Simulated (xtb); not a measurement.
# C2H5ClGeSi (SMILES [SiH3]C#[C][GeH2][Cl]) at GFN1-xTB

Aim: the vertical ionisation energy of C2H5ClGeSi at GFN1-xTB, from 2 runs. 

The results are computed with xtb 6.7.1.

19 further runs of the same task are left out: 19 set aside as unsound or not needed.

## 1. The molecule

C2H5ClGeSi has 10 atoms, charge 0, and is taken as a singlet. SMILES: `[SiH3]C#[C][GeH2][Cl]`. The shape comes from GFN2-xTB, which is rough for such elements, and wasn't checked as a minimum.

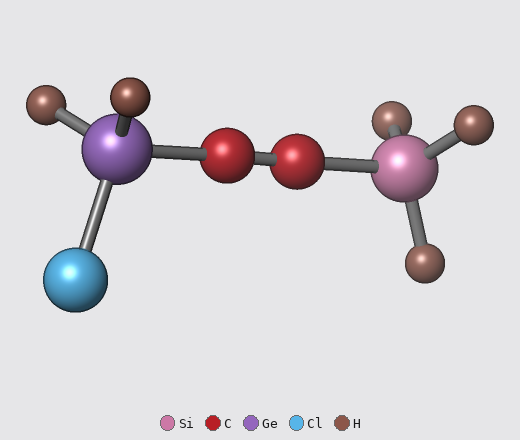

Viewed from a chosen angle; silicon pink, carbon red, germanium purple, chlorine blue, hydrogen brown.

## 2. Energy and gradient at GFN1-xTB

.CHRG reads:

```
0
```

.UHF reads:

```
0
```

input.xyz reads:

```xyz
10
C2H5ClGeSi
Si    -0.135320    -2.496650     0.269240
C     -0.007420    -0.654800     0.096340
C      0.093310     0.548420     0.000370
Ge     0.220020     2.437630    -0.182800
Cl    -1.225680     3.072200    -1.561360
H     -0.526380    -2.788640     1.649470
H      1.179520    -3.063360    -0.036220
H     -1.145970    -2.971600    -0.676910
H     -0.036650     3.104010     1.144700
H      1.584570     2.812790    -0.702830
```

The run is started by

```sh
$ xtb input.xyz --grad --gfn 1 | tee input.out
```

Standard output:

```text
* xtb version 6.7.1
[...]
          :  # basis functions                  48          :
[...]
          :  # electrons                        28          :
[...]
          :  Hamiltonian                  GFN1-xTB          :
[...]
          :  net charge                          0          :
          :  unpaired electrons                  0          :
[...]
   *** convergence criteria satisfied after 12 iterations ***
[...]
         ::                     SUMMARY                     ::
         :::::::::::::::::::::::::::::::::::::::::::::::::::::
         :: total energy             -14.699391121980 Eh    ::
         :: gradient norm              0.052249080106 Eh/a0 ::
         :: HOMO-LUMO gap              5.022781523605 eV    ::
         ::.................................................::
         :: SCC energy               -14.871816360854 Eh    ::
         :: -> electrostatic           0.014151867755 Eh    ::
         :: repulsion energy           0.176209819770 Eh    ::
         :: dispersion energy         -0.003784580896 Eh    ::
         :: halogen bond corr.         0.000000000000 Eh    ::
         :: add. restraining           0.000000000000 Eh    ::
         :: total charge              -0.000000000000 e     ::
         :::::::::::::::::::::::::::::::::::::::::::::::::::::
[...]
        14        2.0000           -0.4596753             -12.5084 (HOMO)
        15                         -0.2750915              -7.4856 (LUMO)
[...]
     #   Z sym  total        # sym  WBO       # sym  WBO       # sym  WBO
 ---------------------------------------------------------------------------
     1  14 Si   4.050 --     2 C    1.068     7 H    0.932     6 H    0.932
                             8 H    0.932     3 C    0.164
     2   6 C    3.929 --     3 C    2.649     1 Si   1.068     4 Ge   0.125
     3   6 C    3.928 --     2 C    2.649     4 Ge   1.015     1 Si   0.164
     4  32 Ge   4.358 --     5 Cl   1.377     3 C    1.015    10 H    0.910
                             9 H    0.910     2 C    0.125
     5  17 Cl   1.470 --     4 Ge   1.377
     6   1 H    0.990 --     1 Si   0.932
     7   1 H    0.990 --     1 Si   0.932
     8   1 H    0.990 --     1 Si   0.932
     9   1 H    0.997 --     4 Ge   0.910
    10   1 H    0.997 --     4 Ge   0.910
 ---------------------------------------------------------------------------
[...]
          | TOTAL ENERGY              -14.699391121980 Eh   |
          | GRADIENT NORM               0.052249080106 Eh/α |
          | HOMO-LUMO GAP               5.022781523605 eV   |
           -------------------------------------------------
[...]
```

Standard error:

```text
normal termination of xtb
```

Run time: 0.029 s. Hardware: 1 thread of AMD EPYC 9R45 (Zen 5), shared host.

## 3. The doublet cation at the same level

xcontrol reads:

```
$chrg 1
$spin 1
$end
```

in.coord reads:

```
$coord angs
    -0.1353200    -2.4966500     0.2692400  Si
    -0.0074200    -0.6548000     0.0963400  C
     0.0933100     0.5484200     0.0003700  C
     0.2200200     2.4376300    -0.1828000  Ge
    -1.2256800     3.0722000    -1.5613600  Cl
    -0.5263800    -2.7886400     1.6494700  H
     1.1795200    -3.0633600    -0.0362200  H
    -1.1459700    -2.9716000    -0.6769100  H
    -0.0366500     3.1040100     1.1447000  H
     1.5845700     2.8127900    -0.7028300  H
$end
```

The run is started by

```sh
$ xtb --grad --gfn 1 --json -I xcontrol --parallel 1 -- in.coord > xtb.out 2> xtb.err
```

Standard output:

```text
* xtb version 6.7.1
[...]
          :  # basis functions                  48          :
[...]
          :  # electrons                        27          :
[...]
          :  Hamiltonian                  GFN1-xTB          :
[...]
          :  net charge                          1          :
          :  unpaired electrons                  1          :
[...]
   *** convergence criteria satisfied after 22 iterations ***
[...]
         ::                     SUMMARY                     ::
         :::::::::::::::::::::::::::::::::::::::::::::::::::::
         :: total energy             -14.158674240203 Eh    ::
         :: gradient norm              0.048314771607 Eh/a0 ::
         :: HOMO-LUMO gap              4.739099094256 eV    ::
         ::.................................................::
         :: SCC energy               -14.331099479077 Eh    ::
         :: -> electrostatic           0.093372267481 Eh    ::
         :: repulsion energy           0.176209819770 Eh    ::
         :: dispersion energy         -0.003784580896 Eh    ::
         :: halogen bond corr.         0.000000000000 Eh    ::
         :: add. restraining           0.000000000000 Eh    ::
         :: total charge               1.000000000000 e     ::
         :::::::::::::::::::::::::::::::::::::::::::::::::::::
[...]
        14        1.4206           -0.6225255             -16.9398 (HOMO)
        15                         -0.4483669             -12.2007 (LUMO)
[...]
     #   Z sym  total        # sym  WBO       # sym  WBO       # sym  WBO
 ---------------------------------------------------------------------------
     1  14 Si   3.673 --     2 C    0.983     8 H    0.849     7 H    0.828
                             6 H    0.825     3 C    0.156
     2   6 C    3.788 --     3 C    2.569     1 Si   0.983     4 Ge   0.122
     3   6 C    3.765 --     2 C    2.569     4 Ge   0.928     1 Si   0.156
     4  32 Ge   4.113 --     5 Cl   1.454     3 C    0.928     9 H    0.791
                            10 H    0.788     2 C    0.122
     5  17 Cl   1.585 --     4 Ge   1.454
     6   1 H    0.886 --     1 Si   0.825
     7   1 H    0.889 --     1 Si   0.828
     8   1 H    0.909 --     1 Si   0.849
     9   1 H    0.883 --     4 Ge   0.791
    10   1 H    0.880 --     4 Ge   0.788
 ---------------------------------------------------------------------------
[...]
          | TOTAL ENERGY              -14.158674240203 Eh   |
          | GRADIENT NORM               0.048314771607 Eh/α |
          | HOMO-LUMO GAP               4.739099094256 eV   |
           -------------------------------------------------
[...]
```

Standard error:

```text
normal termination of xtb
```

It took 0.029 s on 1 thread of AMD EPYC 9R45 (Zen 5), shared host.

## 4. Summary of results

Level: GFN1-xTB.

```
                                          quantity         value
                  singlet C2H5ClGeSi: total energy  -14.69939 Eh
                 singlet C2H5ClGeSi: dipole moment        1.16 D
                   singlet C2H5ClGeSi: HOMO energy     -12.51 eV
                   singlet C2H5ClGeSi: LUMO energy      -7.49 eV
                 singlet C2H5ClGeSi: HOMO–LUMO gap       5.02 eV
             singlet C2H5ClGeSi: dispersion energy  -9.94 kJ/mol
      singlet C2H5ClGeSi: largest force on an atom    1.721 eV/Å
                      doublet cation: total energy  -14.15867 Eh
       doublet cation: HOMO energy (partly filled)     -16.94 eV
                       doublet cation: LUMO energy     -12.20 eV
                 doublet cation: dispersion energy  -9.94 kJ/mol
          doublet cation: largest force on an atom    1.703 eV/Å
vertical ionisation energy (to the doublet cation)     14.714 eV
```

In words: Removing an electron at fixed nuclei costs 14.71 eV (339 kcal/mol). The largest force (singlet C2H5ClGeSi) is 1.72 eV/Å: the shape isn't a stationary point for this species at this level. xTB total energies overstate such differences by several eV unless an empirical shift is taken off; none is applied here. Mulliken charges (singlet C2H5ClGeSi) run from -0.07 on C2 to +0.25 on Si1. Mulliken charges (doublet cation) run from -0.01 on C2 to +0.41 on Si1.
